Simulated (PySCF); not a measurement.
# C6H16OSi2 (SMILES CC[SiH2][SiH2]C(C)(C)C=O): what the fields show

```yaml
atoms:
  - { symbol: C, position_ang: [4.2000, 0.1317, -0.4276] }
  - { symbol: C, position_ang: [2.9559, -0.4379, 0.2394] }
  - { symbol: Si, position_ang: [1.3366, 0.1342, -0.6044] }
  - { symbol: Si, position_ang: [-0.3756, -0.9316, 0.5439] }
  - { symbol: C, position_ang: [-2.0173, 0.0402, 0.1400] }
  - { symbol: C, position_ang: [-3.2651, -0.6827, 0.6232] }
  - { symbol: C, position_ang: [-1.9132, 1.4259, 0.7781] }
  - { symbol: C, position_ang: [-1.9495, 0.1326, -1.3258] }
  - { symbol: O, position_ang: [-1.0590, 0.6832, -1.9382] }
  - { symbol: H, position_ang: [5.1073, -0.2114, 0.0680] }
  - { symbol: H, position_ang: [4.1866, 1.2186, -0.3948] }
  - { symbol: H, position_ang: [4.2463, -0.1730, -1.4706] }
  - { symbol: H, position_ang: [3.0163, -1.5280, 0.2274] }
  - { symbol: H, position_ang: [2.9549, -0.1466, 1.2913] }
  - { symbol: H, position_ang: [1.4540, -0.2522, -2.0135] }
  - { symbol: H, position_ang: [1.3165, 1.6008, -0.5058] }
  - { symbol: H, position_ang: [-0.3764, -0.9768, 2.0171] }
  - { symbol: H, position_ang: [-0.6604, -2.3221, 0.1449] }
  - { symbol: H, position_ang: [-4.1644, -0.1163, 0.3788] }
  - { symbol: H, position_ang: [-3.2315, -0.8114, 1.7025] }
  - { symbol: H, position_ang: [-3.3444, -1.6669, 0.1667] }
  - { symbol: H, position_ang: [-2.8340, 1.9858, 0.6090] }
  - { symbol: H, position_ang: [-1.7589, 1.3439, 1.8519] }
  - { symbol: H, position_ang: [-1.0902, 1.9876, 0.3445] }
  - { symbol: H, position_ang: [-2.7455, -0.4034, -1.8795] }
```

Geometry: GFN2-xTB.

These are results of PySCF 2.14.0, PBE0/pcSseg-1, SCF density, gas phase, non-relativistic, not measurements.

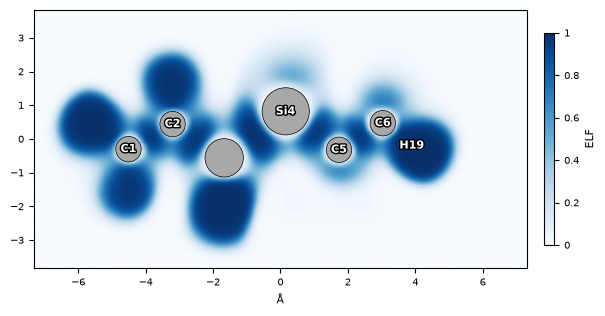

Figure 1. Electron localisation function on the plane of atoms C5, C6 and H19. Grey discs cover the atomic cores.

Describe what can be read from this map.

Answer. The section cuts through C, Si and H sites. C–H (1.09 Å): the ELF climbs to about 1 towards the hydrogen, as it does in any bond to H: an ordinary covalent bond to hydrogen. C–C (1.52 Å): the ELF peaks at about 0.95 between the atoms; localised, covalent bonding.

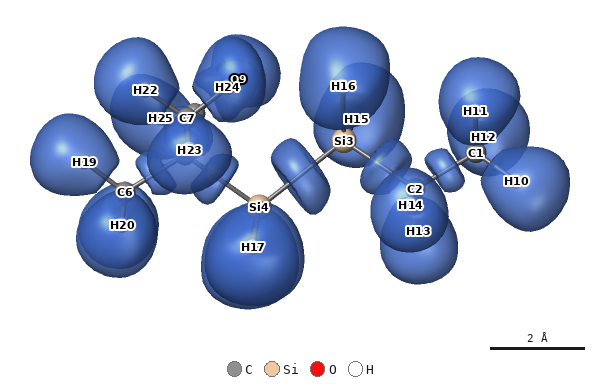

Figure 2. Isosurface of the ELF at 0.75 (blue), seen across its widest extent. Only the valence region is drawn (cores and ρ < 0.01 e/Å³ removed).

Identify the bonds, lone pairs and shells in this picture.

Answer. The surface consists of four regions between bonded C–C atoms (shared pairs), two regions between bonded C–Si atoms (shared pairs), one region between bonded Si–Si atoms (shared pairs), 16 regions around hydrogen nuclei and one region on O in which the atom's valence shell and bonds are merged.


C–O (1.21 Å): the ELF peaks at about 0.85 between the atoms (a short, multiple covalent bond). C–C (1.47 Å): the ELF peaks at about 0.95 between the atoms (a covalent bond).

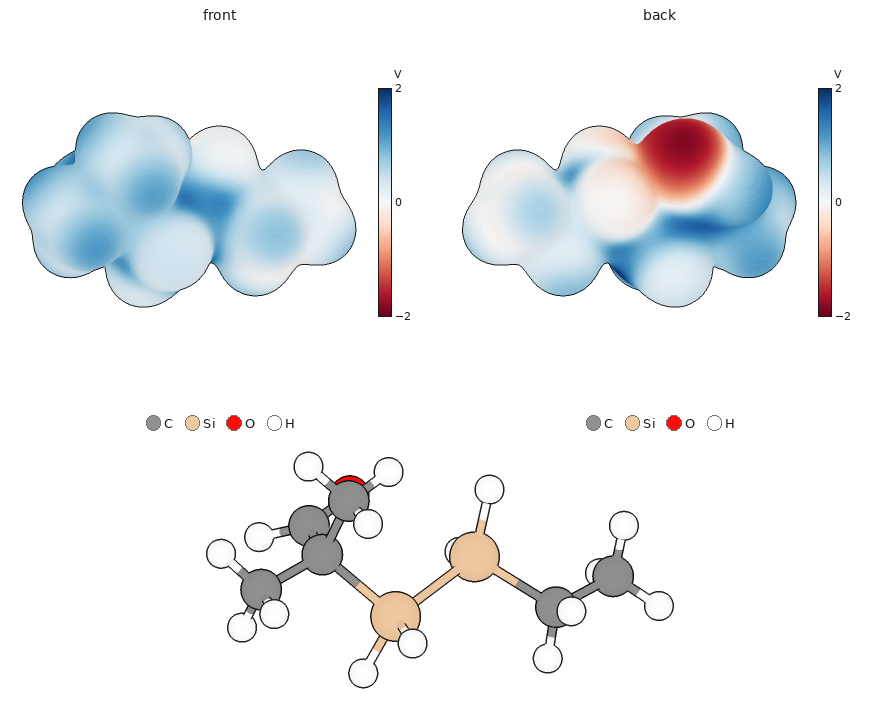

Figure 3. The molecular electrostatic potential painted on the density surface at 0.004 e/bohr³, seen from the front and from behind; red is negative and blue positive. The bare structure is drawn below in the same view.

Describe the electrostatic potential map.

Answer. The most negative region (about −1.8 V) lies over O9, the most positive (about +1.7 V) over Si4 and C8. O9 is a likely acceptor of a hydrogen bond.

What dipole moment does the calculation give?

Answer. Its dipole moment is 2.34 D.

The PBE0/pcSseg-1 NMR shielding run behind this (25 atoms in its input) took 3.4 min of wall time on one thread of Intel Xeon at 2.5 GHz, with a peak memory of 1.1 GiB. The host was shared with other jobs.
